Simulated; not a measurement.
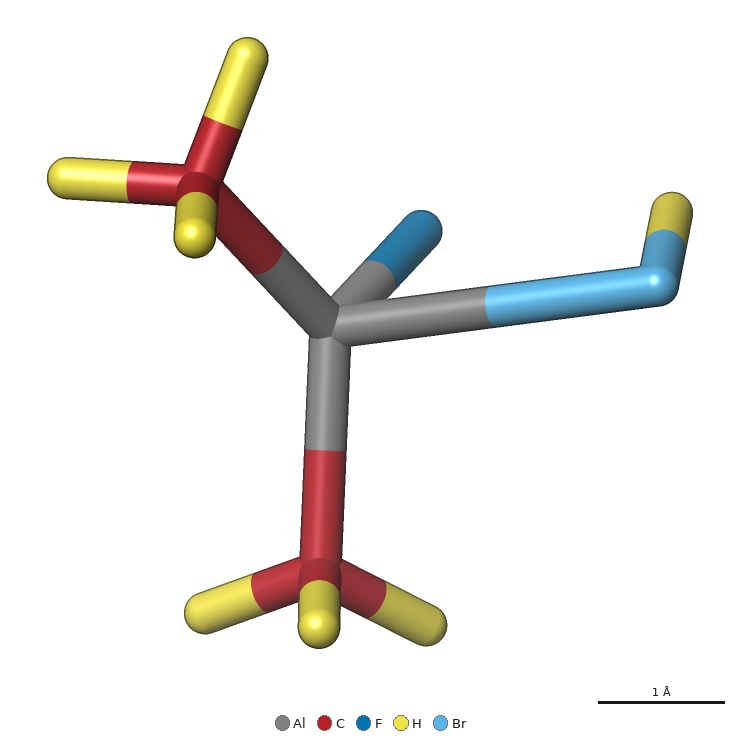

The picture comes from a calculation with the program.

A stick model of a molecule. Every bond is drawn as one stick, whatever its order.

Question: Which formula does it have?

Answer: C2H7AlBrF, 12 atoms: 2 carbon, 7 hydrogen, 1 aluminium, 1 bromine and 1 fluorine.

Question: How many atoms are distinct by symmetry?

Answer: 8: 1 Al, 2 C, 1 F, 1 H, 1 Br, 2 H, 2 H, 2 H.

Question: Which point group does it belong to?

Answer: Cs.

Question: How many bonds of each kind are drawn?

Answer: 6 C–H, 2 C–Al, 1 Al–F, 1 Br–H, 1 Al–Br. Sticks follow a distance rule.

Time and hardware: the PBE0-D4/def2-TZVP run behind this (12 atoms in its input) took 1.9 min on 8 threads of Arm Neoverse V1. The host was shared, and the program was a development build.
